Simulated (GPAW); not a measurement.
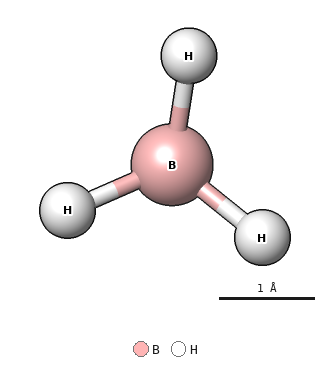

Figure 1. The structure (ball-and-stick view, seen on its broad side). Bond lengths as drawn: B–H 1.25 Å.

**Property calculation of BH₃ (charge −1)**

The run: property calculation of BH₃, charge −1, multiplicity 2, SMILES [BH3-]. Method and program: PBE/real-space grid, UKS, scalar-relativistic datasets (GPAW 26.7.0).

The geometry comes from this level: GFN2-xTB.

### Input file (calc.py)
```python
from ase.io import read
from gpaw import GPAW

# Structure
system = read('BH3.xyz')
system.center(vacuum=5.5)
system.set_initial_magnetic_moments([1.0, 0.0, 0.0, 0.0])

# DFT calculator
dft = GPAW(mode='fd',
           h=0.18,
           xc='PBE',
           charge=-1,
           occupations={'name': 'fermi-dirac', 'width': 0.0, 'fixmagmom': True},
           maxiter=150,
           symmetry='off',
           txt='-')
system.calc = dft

energy = system.get_potential_energy()
print(f'Energy: {energy:.5f} eV')
forces = system.get_forces()
print('Forces (eV/Ang)')
for symbol, f in zip(system.symbols, forces):
    print(f'{symbol:2} {f[0]:9.4f} {f[1]:9.4f} {f[2]:9.4f}')
print('Moments:', system.get_magnetic_moments().round(3))
```

### File BH3.xyz
```
4

B      0.150430    -0.037330    -0.233800
H      0.917080     0.452560     0.628490
H     -0.279230    -1.161080     0.118390
H     -0.788270     0.745860    -0.513080
```

Hardware: 1 thread of Intel Xeon (Granite Rapids), 32 GiB of memory available, shared host.

Command:
```bash
python calc.py > calc.log
```

### Output
```
__  _  _
 | _ |_)|_||  |
 |__||  | ||/\| - 26.7.0

units:  Angstrom and eV
cores:  1
OpenMP: False

Versions:
  Python: 3.12.14
  ASE:    3.29.0
  Numpy:  2.5.5
  Scipy:  1.18.1
  Libxc:  7.0.0

        _gpaw.cpython-312-x86_64-linux-gnu.so

Input parameters:
  mode=FD(),
  charge=-1,
  h=0.18,
  maxiter=150,
  occupations=Occupations(name='fermi-dirac', width=0.0, fixmagmom=True),
  symmetry=Symmetry(point_group=False, time_reversal=False),
  xc=XC(name='PBE')

Diagonalizing LCAO Hamiltonian
Converting LCAO to fd mode
         .------------------------------.
        /|                              |
       / |                              |
      /  |                              |
     /   |                              |
    /    |                              |
   /     |                              |
  /      |                              |
 *       |                              |
 |       |                              |
 |       |             H                |
 |       |                              |
 |       |         H B                  |
 |       |                              |
 |       |                              |
 |       .------------------------------.
 |      /                              /
 |     /                              /
 |    /                              /
 |   /                              /
 |  /                              /
 | /                              /
 |/                              /
 *------------------------------*

Atoms  # Å, Bohr magnetons
|   | symbol |        x |        y |        z |    initial magnetic moments |
|---|--------|----------|----------|----------|-----------------------------|
| 0 |      B | 6.438700 | 6.623750 | 5.779280 | ( 0.0000,  0.0000,  1.0000) |
| 1 |      H | 7.205350 | 7.113640 | 6.641570 | ( 0.0000,  0.0000,  0.0000) |
| 2 |      H | 6.009040 | 5.500000 | 6.131470 | ( 0.0000,  0.0000,  0.0000) |
| 3 |      H | 5.500000 | 7.406940 | 5.500000 | ( 0.0000,  0.0000,  0.0000) |

Unit cell  # Å
| periodic |         x |         y |         z |   lengths |    angles |
|----------|-----------|-----------|-----------|-----------|-----------|
|       no | 12.705350 |  0.000000 |  0.000000 | 12.705350 | 90.000000 |
|       no |  0.000000 | 12.906940 |  0.000000 | 12.906940 | 90.000000 |
|       no |  0.000000 |  0.000000 | 12.141570 | 12.141570 | 90.000000 |

Number of symmetries: 1
Symmetry operations  # r_c * U_cc + t_c -> r_c
|   | kind |            matrix            |
|---|------|------------------------------|
| 0 |  E   |  1, 0, 0,  0, 1, 0,  0, 0, 1 |

BZ-sampling:
  Number of BZ points: 1
  Number of IBZ points: 1

  Monkhorst-Pack size: [1, 1, 1]
  Monkhorst-Pack shift: [0, 0, 0]

K-points  # in reciprocal-cell coordinates
|   |                                coordinates |     weight |
|---|--------------------------------------------|------------|
| 0 | (  0.00000000,   0.00000000,   0.00000000) | 1.00000000 |

Uniform wave function grid shape: (np.int64(71), np.int64(71), np.int64(67))
Spin-components: 2 (collinear spins)
Bands:           7
Projectors:      14
Spin-degeneracy: 1
Datatype:        float64

  Storage: CPU
  Wave functions: 37_827_664 bytes (37_827_664 per core)

Parallelization:
  kpt:    1
  domain: 1
  band:   1

Density:
  Valence electrons: 6.0
  Components: 2
  Grid points: [72 72 68]
  Charge: -1.0  # |e|

Potential:
  Grid points: [72 72 68]

species:
  B:
    name:    Boron
    Z:       5.0
    valence: 3
    core:    2
    charge:  0.0  # [|e|]
    file:    B.PBE.gz
    compensation charges:
      type: gauss
      rc: 0.20  # [Å]
      lmax: 2
    cutoffs:
      filter: 1.14  # [Å]
      core: 1.38  # [Å]
    projectors
    | kind |    occ | energy [eV] | rcut [Å] |
    |------|--------|-------------|----------|
    |   2s |  2.000 |      -9.443 |    0.635 |
    |   2p |  1.000 |      -3.606 |    0.635 |
    |    s |        |      17.768 |    0.635 |
    |    p |        |      23.605 |    0.635 |
    |    d |        |       0.000 |    0.635 |

    Using partial waves for B as LCAO basis

  H:
    name:    Hydrogen
    Z:       1.0
    valence: 1
    core:    0
    charge:  0.0  # [|e|]
    file:    H.PBE.gz
    compensation charges:
      type: gauss
      rc: 0.15  # [Å]
      lmax: 2
    cutoffs:
      filter: 0.85  # [Å]
      core: 0.53  # [Å]
    projectors
    | kind |    occ | energy [eV] | rcut [Å] |
    |------|--------|-------------|----------|
    |   1s |  1.000 |      -6.494 |    0.476 |
    |    s |        |      20.717 |    0.476 |
    |    p |        |       0.000 |    0.476 |

    Using partial waves for H as LCAO basis

Reference energy: -706.960054  # eV

eigensolver:
  PPCG
  Converge bands: occupied
  niter=2

density mixing:
  MSR1-Mixer
  Pratt-step length: 0.05
  Maximum mixing coefficient: 0.75
  Old densities: 10
  SVD Regularization: 0.005
  Good broyden scale: 1.0
  Trust region scale: 1.0
  Backstep threshold: 4.0
  History deletion threshold: 6.0
  Fourier metric: weight=20.0, sigma=0.015

occupation numbers:
  Fixed magnetic moment: 1.000
  # Zero width

FastPoissonSolver using
    Stencil: 6*3+1=19 point O(h^6) finite-difference Laplacian
    FFT axes: []
    FST axes: [np.int64(2), np.int64(0), np.int64(1)]

xc functional:
  name: PBE with 2 nearest neighbor stencil
interpolation: tri-quintic # 5. degree polynomial

Initialization done in: 5.384 s

convergence criteria:
- Maximum [total energy] change in last 3 cyles: 0.0005 eV / valence electron
- Maximum integral of absolute [dens]ity change: 0.0001 electrons / valence electron
- Maximum integral of absolute [eigenst]ate change: 4e-08 eV^2 / valence electron
maximum number of iterations: 150

SCF iterations
|iter     |     time |      energy | eigst |  dens |  magmom |
|---------|----------|-------------|-------|-------|---------|
|iter:   1| 00:00:06 |  -15.537898 | +1.15 |       |  +0.9862|
|iter:   2| 00:00:09 |  -15.632913 | +0.35 | -0.52 |  +0.9869|
|iter:   3| 00:00:12 |  -15.751148 | +0.30 | -0.52 |  +0.9970|
|iter:   4| 00:00:15 |  -15.821439 | -0.21 | -0.99 |  +0.9991|
|iter:   5| 00:00:17 |  -15.842391 | -0.60 | -1.33 |  +0.9999|
|iter:   6| 00:00:20 |  -15.847030 | -0.97 | -1.91 |  +1.0000|
|iter:   7| 00:00:22 |  -15.849572 | -1.19 | -2.11 |  +1.0000|
|iter:   8| 00:00:25 |  -15.851158 | -1.36 | -2.19 |  +1.0000|
|iter:   9| 00:00:28 |  -15.852173c| -1.56 | -2.26 |  +1.0000|
|iter:  10| 00:00:31 |  -15.852762c| -1.78 | -2.22 |  +1.0000|
|iter:  11| 00:00:33 |  -15.853136c| -2.02 | -2.68 |  +1.0000|
|iter:  12| 00:00:36 |  -15.853327c| -2.21 | -2.41 |  +1.0000|
|iter:  13| 00:00:39 |  -15.853480c| -2.41 | -2.84 |  +1.0000|
|iter:  14| 00:00:42 |  -15.853547c| -2.62 | -2.70 |  +1.0000|
|iter:  15| 00:00:44 |  -15.853599c| -2.76 | -3.11 |  +1.0000|
|iter:  16| 00:00:47 |  -15.853621c| -3.01 | -3.14 |  +1.0000|
|iter:  17| 00:00:49 |  -15.853638c| -3.18 | -3.62 |  +1.0000|
|iter:  18| 00:00:51 |  -15.853636c| -3.43 | -3.49 |  +1.0000|
|iter:  19| 00:00:54 |  -15.853656c| -3.53 | -3.24 |  +1.0000|
|iter:  20| 00:00:56 |  -15.853642c| -3.75 | -3.18 |  +1.0000|
|iter:  21| 00:00:59 |  -15.853651c| -4.02 | -3.39 |  +1.0000|
|iter:  22| 00:01:01 |  -15.853639c| -4.15 | -3.68 |  +1.0000|
|iter:  23| 00:01:03 |  -15.853650c| -4.30 | -3.32 |  +1.0000|
|iter:  24| 00:01:06 |  -15.853645c| -4.55 | -3.66 |  +1.0000|
|iter:  25| 00:01:08 |  -15.853643c| -4.75 | -4.24c|  +1.0000|
|iter:  26| 00:01:10 |  -15.853644c| -5.03 | -3.84 |  +1.0000|
|iter:  27| 00:01:13 |  -15.853642c| -5.22 | -4.34c|  +1.0000|
|iter:  28| 00:01:15 |  -15.853645c| -5.45 | -4.06c|  +1.0000|
|iter:  29| 00:01:17 |  -15.853644c| -5.66 | -4.17c|  +1.0000|
|iter:  30| 00:01:19 |  -15.853645c| -5.89 | -4.48c|  +1.0000|
|iter:  31| 00:01:22 |  -15.853646c| -5.91 | -3.97 |  +1.0000|
|iter:  32| 00:01:24 |  -15.853646c| -6.24 | -3.75 |  +1.0000|
|iter:  33| 00:01:26 |  -15.853646c| -6.36 | -3.73 |  +1.0000|
|iter:  34| 00:01:29 |  -15.853645c| -6.30 | -3.66 |  +1.0000|
|iter:  35| 00:01:31 |  -15.853643c| -6.28 | -3.85 |  +1.0000|
|iter:  36| 00:01:33 |  -15.853643c| -6.83 | -4.05c|  +1.0000|
|iter:  37| 00:01:35 |  -15.853643c| -7.10 | -4.05c|  +1.0000|
|iter:  38| 00:01:38 |  -15.853643c| -6.44 | -4.04c|  +1.0000|
|iter:  39| 00:01:40 |  -15.853643c| -6.76 | -4.36c|  +1.0000|
|iter:  40| 00:01:42 |  -15.853642c| -7.05 | -4.37c|  +1.0000|
|iter:  41| 00:01:45 |  -15.853642c| -7.30 | -4.88c|  +1.0000|
|iter:  42| 00:01:47 |  -15.853642c| -7.44c| -5.23c|  +1.0000|

Converged in 42 steps
SCF loop duration: 101.249 s (2.411 s/step)
Energy contributions relative to reference atoms: (reference = -706.960054)

Energy contributions:
  Kinetic:          12.882960
  Coulomb:         -11.178887
  Zero:             -0.000400
  External:          0.000000
  Xc:              -17.557316
  Entropy:           0.000000
  Spinorbit:         0.000000
  ----------------------------
  Free energy:     -15.853642
  Extrapolated:    -15.853642

dipole moment: (-6.553433, -6.595794, -5.629599)  # |e|*Ang

Total magnetic moment: (0.000000, 0.000000, 1.000000)

Local magnetic moments
|        x |        y |         z |
|----------|----------|-----------|
| 0.000000 | 0.000000 |  0.110156 |  # B    0
| 0.000000 | 0.000000 | -0.002382 |  # H    1
| 0.000000 | 0.000000 | -0.002450 |  # H    2
| 0.000000 | 0.000000 | -0.002487 |  # H    3

Fermi levels: 2.538, 3.242
Eigenvalues  # (at kpt = [0.000, 0.000, 0.000])
| band index |      eig [eV] | occ [0-1] |      eig [eV] | occ [0-1] |
|------------|---------------|-----------|---------------|-----------|
|          0 |        -5.795 |     1.000 |        -5.361 |     1.000 |
|          1 |        -1.467 |     1.000 |        -1.321 |     1.000 |
|          2 |        -1.463 |     1.000 |        -1.316 |     1.000 |
|          3 |         2.031 |     1.000 |         3.438 |     0.000 |
|          4 |         3.046 |     0.000 |         3.469 |     0.000 |
|          5 |         3.564 |     0.000 |         3.883 |     0.000 |
|          6 |         3.701 |     0.000 |         3.919 |     0.000 |

Gap: 1.015 eV
Transition (v -> c):
  (s=0, k=0, n=3, [0.00, 0.00, 0.00]) -> (s=0, k=0, n=4, [0.00, 0.00, 0.00])
No difference between direct/indirect transitions
vacuum-level: 0.000  # V
Energy: -15.85364 eV

Forces  # eV/Ang
|        x |        y |        z |
|----------|----------|----------|
| -0.83525 |  0.21221 |  1.28827 |  # B    0
|  0.02471 | -0.18231 | -0.57643 |  # H    1
|  0.33755 |  0.23840 | -0.45144 |  # H    2
|  0.47384 | -0.25496 | -0.28581 |  # H    3

Force computation time: 0.038  # s
Forces (eV/Ang)
B    -0.8353    0.2122    1.2883
H     0.0247   -0.1823   -0.5764
H     0.3375    0.2384   -0.4514
H     0.4738   -0.2550   -0.2858
Moments: [ 0.11  -0.002 -0.002 -0.002]
```

### Key numbers

- outcome: converged
- energy relative to the program's reference atoms: −15.8536 eV
- largest force: 1.550 eV/Å
- wall time: 1.8 min
- peak memory: 1.1 GiB

Further notes kept with the run: highest occupied level above vacuum.
